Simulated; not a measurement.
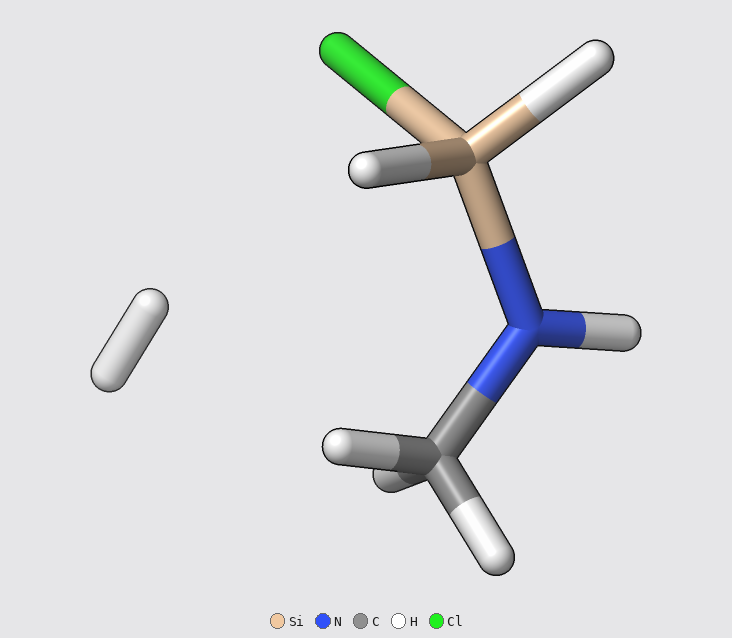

The geometry was computed by an optimisation with PBE0-D4/def2-TZVP. Level of theory: RKS PBE0-D4/def2-TZVP.

Computed properties:

The species is CH₈ClNSi.
- dipole moment: 2.25 D
- harmonic zero-point energy: 223.7 kJ/mol
- dispersion correction: −19.0 kJ/mol

Time and hardware: the PBE0-D4/def2-TZVP vibrational analysis behind this (12 atoms in its input) took 2.1 min of wall time on 4 threads (processor not recorded). The program was a development build.
